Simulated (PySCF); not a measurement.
NMR shielding calculation, with input and output: C$_{7}$H$_{10}$

C$_{7}$H$_{10}$, computed with GIAO LDA/6-31G-J NMR shielding, non-relativistic, gas phase (PySCF 2.14.0).

The geometry comes from this level: GFN2-xTB. Figures and captions count atoms from 1; the log counts them from 0 in places.

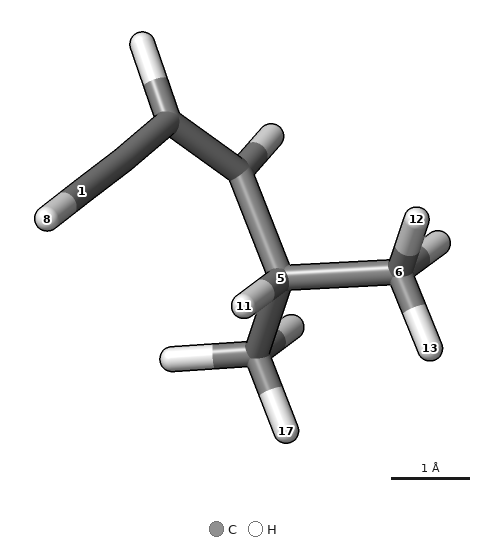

Fig. 1: The structure as given in the input (stick view, seen at a tilt; atoms are numbered from 1 in the order of the input). Bond lengths as drawn: C–C 1.20 to 1.53 Å and C–H 1.05 to 1.09 Å.

Results in brief

| quantity | value |
| --- | --- |
| outcome | converged |
| total energy | −270.112203 hartree |
| HOMO | −5.68 eV |
| LUMO | −1.37 eV |
| dipole moment | 0.68 D |
| isotropic shielding, C | 25.6 to 163.8 ppm |
| isotropic shielding, H | 26.0 to 31.5 ppm |
| hardware | 1 CPU thread, shared host |
| wall time | 28 s |
| peak memory | 0.55 GiB |

Remarks

Settings noted for this run: LDA/6-31G-J.

Input file
```
{"job": {"kind": "nmr", "xc": "LDA", "basis": "6-31G-J", "pop": true}, "charge": 0, "multiplicity": 1}
C      2.977455    -0.372848    -1.225287
C      2.319943     0.294478    -0.473210
C      1.579450     1.103760     0.413626
C      0.305465     0.889516     0.736371
C     -0.534809    -0.234339     0.215258
C     -1.735551     0.330132    -0.547310
C     -1.004577    -1.113650     1.376514
H      3.546478    -0.959411    -1.882766
H      2.125153     1.940945     0.831918
H     -0.188960     1.562653     1.424560
H      0.068524    -0.840562    -0.468271
H     -1.401226     0.937116    -1.385833
H     -2.354159    -0.477867    -0.930874
H     -2.345905     0.949636     0.107093
H     -0.150873    -1.531580     1.905452
H     -1.597596    -0.532629     2.080321
H     -1.615811    -1.933320     1.005808
```

The first line tells a small driver script what to run in PySCF; the rest is the geometry in Å.

Launched with:
```bash
OMP_NUM_THREADS=1 python <driver script> task.json out
```

What the program printed
```
coarse grid: 13808 points
cycle   1  E = -270.0575896892  dE =  5.800e-01  |g| = 6.387e-01  |ddm| = 4.247e+00
cycle   2  E = -269.9612291546  dE =  9.636e-02  |g| = 8.641e-01  |ddm| = 1.785e+00
cycle   3  E = -270.1631612146  dE = -2.019e-01  |g| = 1.410e-01  |ddm| = 1.132e+00
cycle   4  E = -270.1640426861  dE = -8.815e-04  |g| = 1.317e-01  |ddm| = 3.121e-01
cycle   5  E = -270.1687373149  dE = -4.695e-03  |g| = 4.275e-02  |ddm| = 1.601e-01
cycle   6  E = -270.1691606586  dE = -4.233e-04  |g| = 1.593e-02  |ddm| = 5.464e-02
cycle   7  E = -270.1692244267  dE = -6.377e-05  |g| = 1.481e-03  |ddm| = 1.746e-02
cycle   8  E = -270.1692249509  dE = -5.242e-07  |g| = 5.577e-04  |ddm| = 3.157e-03
final grid: 132176 points
cycle   9  E = -270.1121938906  dE = -1.535e-04  |g| = 6.553e-03  |ddm| = 4.065e-02
cycle  10  E = -270.1121839233  dE =  9.967e-06  |g| = 8.680e-03  |ddm| = 1.420e-02
cycle  11  E = -270.1122021026  dE = -1.818e-05  |g| = 2.107e-03  |ddm| = 9.795e-03
cycle  12  E = -270.1122029536  dE = -8.509e-07  |g| = 1.128e-03  |ddm| = 3.369e-03
cycle  13  E = -270.1122032438  dE = -2.902e-07  |g| = 3.679e-04  |ddm| = 1.304e-03
cycle  14  E = -270.1122032789  dE = -3.511e-08  |g| = 1.478e-04  |ddm| = 5.068e-04
cycle  15  E = -270.1122032848  dE = -5.927e-09  |g| = 1.320e-05  |ddm| = 1.640e-04
cycle  16  E = -270.1122032849  dE = -4.547e-11  |g| = 5.527e-06  |ddm| = 2.707e-05
```

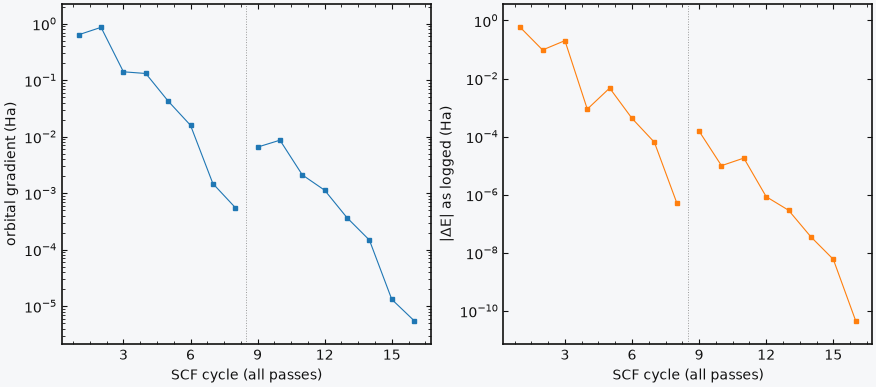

Fig. 2: Convergence of the self-consistent field: orbital gradient and size of the energy change against the SCF cycle. The dotted line marks the change from a coarse to the final integration grid. The first 8 cycles use a coarse grid, the final grid takes over at cycle 9, and the field converges after 16 cycles in all.

```
converged SCF energy = -270.1122032849

GIAO shielding tensors (ppm)
atom      isotropic    diamagn.    paramagn.     s11        s22        s33       span
  0 C       98.999     293.376    -194.377     42.653     59.913    194.430    151.777
  1 C      102.172     248.171    -145.999      6.507     12.782    287.227    280.720
  2 C       77.918     257.907    -179.989    -12.486     89.480    156.759    169.245
  3 C       25.551     253.189    -227.638    -99.272     33.360    142.565    241.838
  4 C      153.111     243.440     -90.328    140.290    157.064    161.980     21.690
  5 C      163.753     246.465     -82.712    148.756    154.857    187.645     38.889
  6 C      163.777     246.030     -82.254    148.759    154.907    187.663     38.904
  7 H       29.805      33.437      -3.632     26.447     26.947     36.023      9.576
  8 H       26.755      23.569       3.186     23.421     27.544     29.300      5.879
  9 H       26.044      30.076      -4.033     22.587     26.139     29.404      6.818
 10 H       28.829      34.340      -5.512     25.447     26.856     34.182      8.734
 11 H       31.142      30.694       0.449     26.534     29.570     37.323     10.788
 12 H       31.190      31.239      -0.049     27.352     28.772     37.445     10.093
 13 H       31.488      31.167       0.321     28.284     29.619     36.561      8.277
 14 H       31.142      30.333       0.809     26.532     29.570     37.324     10.793
 15 H       31.486      30.861       0.625     28.278     29.617     36.564      8.286
 16 H       31.186      30.964       0.222     27.349     28.770     37.438     10.089
```

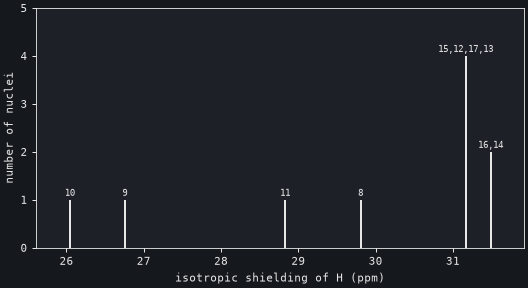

Fig. 3: Isotropic shieldings of the hydrogen nuclei in this fixed geometry, labelled by atom number; shielding grows to the right, so chemical shift grows to the left. The least shielded is H10 (26.0 ppm), the most shielded H14 (31.5 ppm).

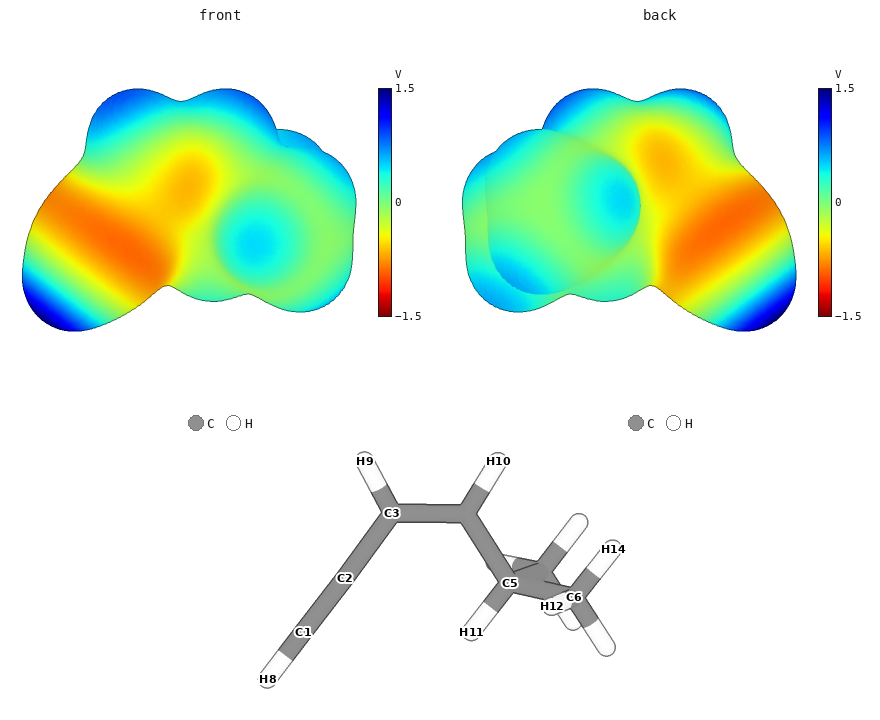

Fig. 4: The electrostatic potential painted on the density surface at 0.002 e/bohr³, seen at a tilt and from behind; the colour scale runs from red (negative) to blue (positive). The bare structure is drawn below in the same view. Its dipole moment is 0.68 D.

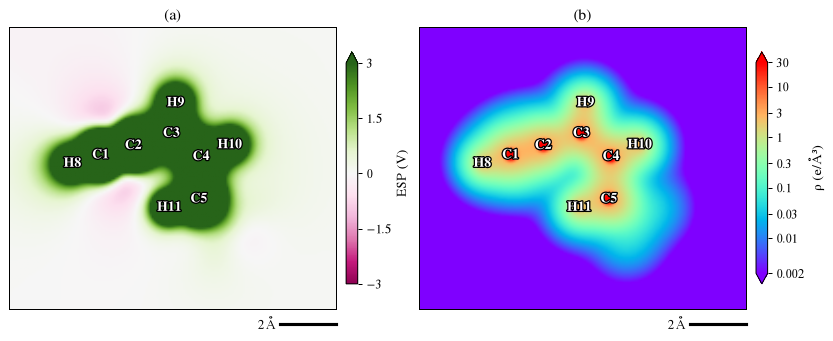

Fig. 5: (a) electrostatic potential; (b) total electron density on the plane of atoms C4, C3 and H9. C–C (1.20 Å): ρ at the midpoint is about 2.7 e/Å³. C–H (1.05 Å): ρ is about 2 e/Å³ halfway.

Hardware: one thread of Intel Xeon Platinum 8488C. The machine was shared with other jobs.
